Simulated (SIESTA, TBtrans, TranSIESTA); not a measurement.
# Green-function transport: two V(110) faces with their outer planes 2.6 Å apart, first of a series, part 2 of 5

How does the conductance change along a series of junctions, the first being two V(110) faces with their outer planes 2.6 Å apart? The current runs along the third cell vector; the first and last atoms are layers of the leads.

SIESTA 5.4.2, TranSIESTA 5.4.2 and TBtrans 5.4.2; PBEsol, numerical atomic orbitals (DZP), PseudoDojo norm-conserving files converted to PSML; Green functions with half-infinite leads (the session's first sound run).

So far. Step 2 (Bulk run of the lead): SIESTA lists orbital radii in bohr. The longest on the lead's atoms, 7.31 bohr, is 3.87 Å, so two such orbitals overlap up to 7.74 Å; the nearest atoms of layers two apart are 10.68 Å apart. The projectors of the pseudopotentials let the Hamiltonian reach a little farther than the overlap.

### 3. The junction at zero bias, case gap 2.6 Å

This step: PBEsol, numerical atomic orbitals (DZP), PseudoDojo norm-conserving files converted to PSML; open system by non-equilibrium Green functions (TranSIESTA 5.4.2).

Now the junction itself. A periodic cycle gives a start, then the density is found from Green functions with open boundaries, summed on a complex contour that starts below the deepest valence shell.

File DEV.fdf:

```
SystemLabel DEV
NumberOfAtoms 12
NumberOfSpecies 1
%block ChemicalSpeciesLabel
  1 23 V
%endblock ChemicalSpeciesLabel
LatticeConstant 1.0 Ang
%block LatticeVectors
  2.990000 0.000000 0.000000
  1.495000 2.114249 0.000000
  0.000000 0.000000 25.856742
%endblock LatticeVectors
AtomicCoordinatesFormat Ang
%block AtomicCoordinatesAndAtomicSpecies
  0.000000 0.000000 1.057125 1
  1.495000 0.000000 3.171374 1
  0.000000 0.000000 5.285623 1
  1.495000 0.000000 7.399872 1
  0.000000 0.000000 9.514122 1
  1.495000 0.000000 11.628371 1
  0.000000 0.000000 14.228371 1
  1.495000 0.000000 16.342620 1
  0.000000 0.000000 18.456870 1
  1.495000 0.000000 20.571119 1
  0.000000 0.000000 22.685368 1
  1.495000 0.000000 24.799617 1
%endblock AtomicCoordinatesAndAtomicSpecies
XC.Functional GGA
XC.Authors PBEsol
PAO.BasisSize DZP
PAO.EnergyShift 0.01 Ry
PAO.SplitNorm 0.15
Mesh.Cutoff 300 Ry
ElectronicTemperature 300 K
Spin non-polarized
MaxSCFIterations 200
SCF.MustConverge true
SCF.DM.Tolerance 0.002
SCF.H.Tolerance 0.03 eV
TS.SCF.DM.Tolerance 0.0001
TS.SCF.H.Tolerance 2.205e-04 Ry
SCF.Mixer.Method Pulay
SCF.Mixer.Weight 0.05
SCF.Mixer.History 10
WriteMullikenPop 1
%block kgrid.MonkhorstPack
  10 0 0 0.0
  0 10 0 0.0
  0 0 2 0.0
%endblock kgrid.MonkhorstPack
%block TS.Elecs
  Left
  Right
%endblock TS.Elecs
%block TS.Elec.Left
  HS ELEC.TSHS
  DM-init bulk
  chemical-potential Left
  semi-inf-direction -A3
  electrode-position 1
  bulk true
  Eta 0.0001 eV
  Out-of-core true
  tbt.Out-of-core false
%endblock TS.Elec.Left
%block TS.Elec.Right
  HS ELEC.TSHS
  DM-init bulk
  chemical-potential Right
  semi-inf-direction +A3
  electrode-position end -1
  bulk true
  Eta 0.0001 eV
  Out-of-core true
  tbt.Out-of-core false
%endblock TS.Elec.Right
%block TS.ChemPots
  Left
  Right
%endblock TS.ChemPots
%block TS.ChemPot.Left
  mu V/2
  contour.eq
    begin
      C-Left
      T-Left
    end
%endblock TS.ChemPot.Left
%block TS.Contour.C-Left
  part circle
  from -90.0 eV + V/2 to -10 kT + V/2
  points 40
  method g-legendre
%endblock TS.Contour.C-Left
%block TS.Contour.T-Left
  part tail
  from prev to inf
  points 10
  method g-fermi
%endblock TS.Contour.T-Left
%block TS.ChemPot.Right
  mu -V/2
  contour.eq
    begin
      C-Right
      T-Right
    end
%endblock TS.ChemPot.Right
%block TS.Contour.C-Right
  part circle
  from -90.0 eV - V/2 to -10 kT - V/2
  points 40
  method g-legendre
%endblock TS.Contour.C-Right
%block TS.Contour.T-Right
  part tail
  from prev to inf
  points 10
  method g-fermi
%endblock TS.Contour.T-Right
TS.Elecs.Neglect.Principal true
TS.Contours.Eq.Pole 2.5 eV
%block TS.Contours.nEq
  neq
%endblock TS.Contours.nEq
%block TS.Contour.nEq.neq
  part line
  from -|V|/2 - 5 kT to |V|/2 + 5 kT
  delta 0.02 eV
  method mid-rule
%endblock TS.Contour.nEq.neq
Diag.ParallelOverK true
SaveElectrostaticPotential true
DM.UseSaveDM true
SolutionMethod transiesta
TS.Voltage 0 eV
TS.SCF.dQ.Converge false
TS.Contours.nEq.Eta 0.005 eV
```

Run with:

```bash
> OMP_NUM_THREADS=1 mpirun -n 8 siesta DEV.fdf > s0.scf0.out
```

The log of the run:

```text
[set-up: chosen lines alone; mixer, timer, moment and ruler lines and repeats of a warning are left out throughout]
                           *  WELCOME TO SIESTA  *
reinit: Reading from file DEV.fdf
reinit: System Label: DEV
Semicore shell(s) with  8 electrons included in the valence for V
# WARNING: This information might be incomplete!
siesta: System type = bulk
initatomlists: Number of atoms, orbitals, and projectors:     12   228   216
redata: Spin configuration                          = none
redata: Mesh Cutoff                                 =   300.0000 Ry
redata: Max. number of SCF Iter                     =      200
Total number of electrons:   156.000000
siesta: k-grid: Number of k-points = 116
Electrode: Left has very few k-points in the semi-infinite direction, at least 20 is recommended.
ts: Voltage                                         =    0.0000 Volts
ts: Electronic temperature                          =  300.000000 K
ts: Solution method                                 =    BTD
ts:           >> Electrodes <<
ts: >> Left
ts:   Semi-infinite direction for electrode         = negative wrt. E3
ts:   Chemical shift                                =    0.000000 eV
ts:   Electronic temperature                        =  300.000000 K
ts:   Bulk H, S in electrode region                 =    T
ts: >> Right
ts:   Semi-infinite direction for electrode         = positive wrt. E3
ts:   Chemical shift                                =    0.000000 eV
ts:   Electronic temperature                        =  300.000000 K
ts:   Bulk H, S in electrode region                 =    T
ts:            >> Residual contour <<
ts:    Number of poles                              =   16
ts:          >> Equilibrium contour <<
 Left principal cell is perfect!
 Right principal cell is perfect!
Attempting to read DM, EDM from TSDE file... Failed...
Attempting to read DM from file... Failed...
transiesta: Initialization run using siesta
InitMesh: MESH = 30 x 24 x 270 = 194400
InitMesh: Mesh cutoff (required, used) =   300.000   301.357 Ry
[...]
iscf     Eharris(eV)        E_KS(eV)     FreeEng(eV)     dDmax    Ef(eV) dHmax(eV)
   scf:    1   -23721.392650   -23985.499721   -23985.527115  1.374884 -5.245515130.851129
   scf:    2     3433.008897   -15322.373677   -15322.400815  1.752897 -7.634732**********
   scf:    3   -24601.339142   -24008.124915   -24008.163836  1.606587 -5.410563 46.475938
   scf:    4   -24021.110257   -24039.894263   -24039.926145  0.198187 -5.527716 51.850933
   scf:    5   -24050.590476   -24045.927794   -24045.957657  0.062017 -5.726088 49.000753
   scf:    6   -24024.403883   -24040.318423   -24040.361051  0.137077 -7.010970 84.311400
   scf:    7   -24059.428653   -24063.646970   -24063.695148  0.096400 -7.480259  7.483623
   scf:    8   -24061.605066   -24063.346775   -24063.395586  0.019259 -7.486516 12.941245
   scf:    9   -24064.079380   -24063.863789   -24063.912557  0.007458 -7.500547  3.476788
   scf:   10   -24063.875557   -24063.870056   -24063.918807  0.000556 -7.501741  3.235115
   scf:   11   -24063.827875   -24063.892073   -24063.940424  0.010326 -7.525771  1.702541
   scf:   12   -24063.791831   -24063.859382   -24063.907704  0.006791 -7.515946  3.772052
   scf:   13   -24063.743837   -24063.880110   -24063.928448  0.005455 -7.514006  2.866002
   scf:   14   -24063.909547   -24063.910200   -24063.958526  0.003018 -7.515974  0.053239
   scf:   15   -24063.909866   -24063.910316   -24063.958507  0.004061 -7.518575  0.332747
   scf:   16   -24063.910709   -24063.910898   -24063.959069  0.000487 -7.518852  0.085973
   scf:   17   -24063.910982   -24063.910942   -24063.959098  0.000272 -7.519224  0.054207
   scf:   18   -24063.911001   -24063.910972   -24063.959113  0.000261 -7.519455  0.049320
   scf:   19   -24063.911136   -24063.911056   -24063.959148  0.000856 -7.520371  0.035492
   scf:   20   -24063.911080   -24063.911068   -24063.959152  0.000165 -7.520577  0.031744
   scf:   21   -24063.911069   -24063.911069   -24063.959152  0.000017 -7.520611  0.032360
   scf:   22   -24063.911102   -24063.911086   -24063.959156  0.000259 -7.521106  0.028279
SCF Convergence by DM+H criterion
max |DM_out - DM_in|         :     0.0002594763
max |H_out - H_in|      (eV) :     0.0282793789
SCF cycle converged after 22 iterations
[...]
*  WELCOME TO TRANSIESTA  *
[...]
transiesta: Initializing bulk DM in electrodes.
[...]
transiesta: Charge distribution, target =    156.00000
Total charge                  [Q]  :    156.00176
Device                        [D]  :     51.32781
Left                          [E1] :    51.32763
Left                 / device [C1] :     0.67316
Right                         [E2] :    51.32763
Right                / device [C2] :     0.67316
Other                         [O]  :      0.67237
Excess charge                [dQ]  :  1.75838E-03
ts-q:         D        E1        C1        E2        C2         dQ
ts-q:    51.562    51.328     0.766    51.328     0.767  0.424E+00
[...]
iscf     Eharris(eV)        E_KS(eV)     FreeEng(eV)     dDmax    Ef(eV) dHmax(eV)
[... further lines left out ...]
ts-q:    51.336    51.328     0.689    51.328     0.691  0.439E-01
ts-scf:   14   -30783.761018   -30780.083799   -30780.083799  0.035104 -7.521106  1.520460
ts-q:    51.317    51.328     0.682    51.328     0.676  0.252E-02
ts-scf:   15   -30779.092899   -30779.612725   -30779.612725  0.007917 -7.521106  0.302173
ts-q:    51.326    51.328     0.682    51.328     0.679  0.148E-01
ts-scf:   16   -30779.542166   -30779.574958   -30779.574958  0.003957 -7.521106  0.613908
ts-q:    51.317    51.328     0.667    51.328     0.673 -0.150E-01
ts-scf:   17   -30778.385197   -30779.000836   -30779.000836  0.006524 -7.521106  0.714629
ts-q:    51.308    51.328     0.651    51.328     0.663 -0.506E-01
ts-scf:   18   -30777.599456   -30778.336997   -30778.336997  0.007317 -7.521106  2.146227
ts-q:    51.318    51.328     0.673    51.328     0.673 -0.792E-02
ts-scf:   19   -30779.990067   -30779.150603   -30779.150603  0.009420 -7.521106  0.285716
ts-q:    51.323    51.328     0.679    51.328     0.677  0.724E-02
ts-scf:   20   -30779.771132   -30779.456486   -30779.456486  0.002782 -7.521106  0.321205
ts-q:    51.320    51.328     0.676    51.328     0.675 -0.186E-02
ts-scf:   21   -30779.119195   -30779.292126   -30779.292126  0.001740 -7.521106  0.074995
ts-q:    51.321    51.328     0.676    51.328     0.676  0.569E-03
ts-scf:   22   -30779.384217   -30779.337197   -30779.337197  0.000411 -7.521106  0.025047
ts-q:    51.321    51.328     0.676    51.328     0.676  0.380E-04
ts-scf:   23   -30779.310813   -30779.324227   -30779.324227  0.000196 -7.521106  0.008532
ts-q:    51.321    51.328     0.676    51.328     0.676  0.227E-03
ts-scf:   24   -30779.337502   -30779.330786   -30779.330786  0.000110 -7.521106  0.009841
ts-q:    51.321    51.328     0.676    51.328     0.676 -0.394E-04
ts-scf:   25   -30779.319839   -30779.325424   -30779.325424  0.000090 -7.521106  0.002146
SCF Convergence by DM+H criterion
max |DM_out - DM_in|         :     0.0000899293
max |H_out - H_in|      (eV) :     0.0021457354
     Q(TS) - Q(dev)          :    -0.0000393889
SCF cycle converged after 25 iterations
[...]
siesta: E_KS(eV) =           -24063.9468
[...]
Max    0.664296    constrained
[...]
Max    0.664296    constrained
[...]
transiesta: Charge distribution, target =    156.00000
Total charge                  [Q]  :    155.99996
Device                        [D]  :     51.32068
Left                          [E1] :    51.32763
Left                 / device [C1] :     0.67581
Right                         [E2] :    51.32763
Right                / device [C2] :     0.67584
Other                         [O]  :      0.67237
Excess charge                [dQ]  : -3.93889E-05
[...]
siesta: Final energy (eV):
siesta:  Band Struct. =   -5476.531584
siesta:       Kinetic =    9944.137687
siesta:       Hartree =    4839.143129
siesta:         Edftu =       0.000000
siesta:       Eso     =       0.000000
siesta:    Ext. field =       0.000000
siesta:         Exch. =   -3447.601078
siesta:         Corr. =    -252.896451
siesta:     Bulk bias =       0.000000
siesta:   Exch.-corr. =   -3700.497529
siesta:  Ion-electron =  -21344.681800
siesta:       Ion-ion =  -13802.048244
siesta:       Ekinion =       0.000000
siesta: D3 dispersion =       0.000000
siesta:         Total =  -24063.946757
ts:         E-dN  =       0.000000
ts:     Band Stru =   -1835.506640
ts:       Kinetic =    3320.340783
ts:      Ion-elec =  -21436.263563
ts:         Total =  -30779.325424
siesta:         Fermi =      -7.521106
siesta: Atomic forces (eV/Ang):
siesta:      1    0.000000    0.000000   -0.002237
siesta:      2   -0.000000    0.000000   -0.005204
siesta:      3    0.000000   -0.000000   -0.027207
siesta:      4    0.000000    0.000000   -0.051801
siesta:      5   -0.000000   -0.000000    0.067488
siesta:      6    0.000000    0.000000    0.663687
siesta:      7    0.000000    0.000000   -0.664296
siesta:      8   -0.000000   -0.000000   -0.067673
siesta:      9   -0.000000    0.000000    0.051800
siesta:     10    0.000000    0.000000    0.027485
siesta:     11   -0.000000    0.000000    0.005464
siesta:     12   -0.000000    0.000000    0.002495
siesta: ----------------------------------------
siesta:    Tot    0.000000    0.000000    0.000001
[...]
WARNING: BASIS_ENTHALPY and BASIS_HARRIS_ENTHALPY files are deprecated. They will be removed in future releases.
[...]
Mulliken Atomic Populations:
Atom #   charge [q] valence [e]  Species
     1     0.000000   13.000000  V
     2     0.000002   12.999998  V
     3     0.000163   12.999837  V
     4    -0.001886   13.001886  V
     5     0.005700   12.994300  V
     6    -0.003934   13.003934  V
     7    -0.003934   13.003934  V
     8     0.005664   12.994336  V
     9    -0.001901   13.001901  V
    10     0.000163   12.999837  V
    11     0.000002   12.999998  V
    12     0.000000   13.000000  V
--------------------
 Total     0.000039
[...]
Job completed
Job completed
```

Elapsed: 4.4 min, on 8 MPI ranks of Intel Xeon Platinum 8259CL at 2.50GHz (Skylake/Cascade Lake), shared host; peak memory 1.6 GiB.

This step gave:

* orbitals: 228
* excess charge of the open region: -3.94e-5 e

The potential energy less E_F, planar mean oscillates, so the rows of the table below give means over windows of 2.11 Å about each position, cut where the curve ends. Its maxima inside the range that stand out by 2 % of the span (Å: eV): 2.1: -1.21, 4.2: -1.21, 6.3: -1.22, 8.4: -1.22, 10.5: -1.25, 12.9: 1.60, 15.3: -1.25, 17.4: -1.21, 19.5: -1.22, 21.6: -1.21, 23.7: -1.21. Its minima: 1.1: -29.8, 3.2: -29.8, 5.3: -29.8, 7.4: -29.7, 9.5: -29.7, 11.6: -29.7, 14.3: -29.7, 16.4: -29.7, 18.5: -29.7, 20.6: -29.8, 22.7: -29.8, 24.8: -29.8.

Electrostatic, planar mean. The potential energy less E_F, planar mean by z; means over each step:

| z (Å) | potential energy less E_F, planar mean (eV) |
| --- | --- |
| 1.05 | -12.6 |
| 3.17 | -12.6 |
| 5.28 | -12.6 |
| 7.39 | -12.6 |
| 9.50 | -12.6 |
| 11.61 | -12.5 |
| 13.72 | -11.3 |
| 15.83 | -12.6 |
| 17.94 | -12.5 |
| 20.05 | -12.5 |
| 22.16 | -12.5 |
| 24.27 | -12.5 |

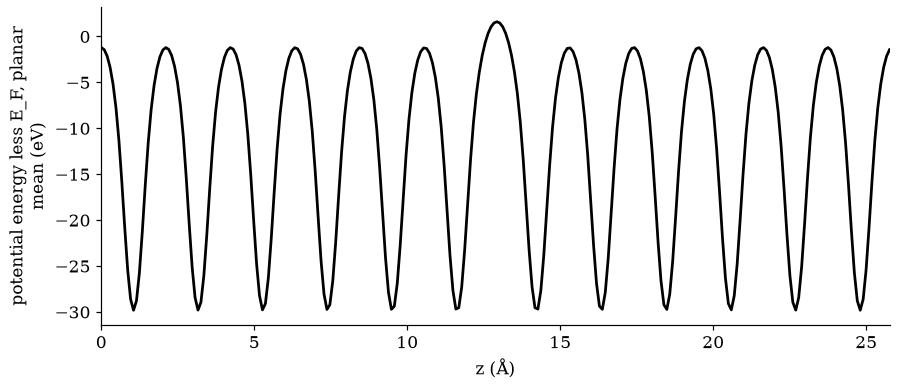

Potential energy less E_F, planar mean, plotted against z.

The open region is not held to a fixed charge; it ends 3.9e-5 electron under neutrality, which is small.

[end of part 2 of 5]

[Logs are printed without paths, hosts, clocks, repeated set-up lines and the standing remarks that a program may print on its own settings, such as how far it seeks lower states.]

[Hosts, paths, dates, database ids (printed as entryN), source tags and the programs' standing remarks are cut or masked in the printed files.]

[The hand estimate by Mott's formula is printed only where it lies within 25 % of the full integral.]
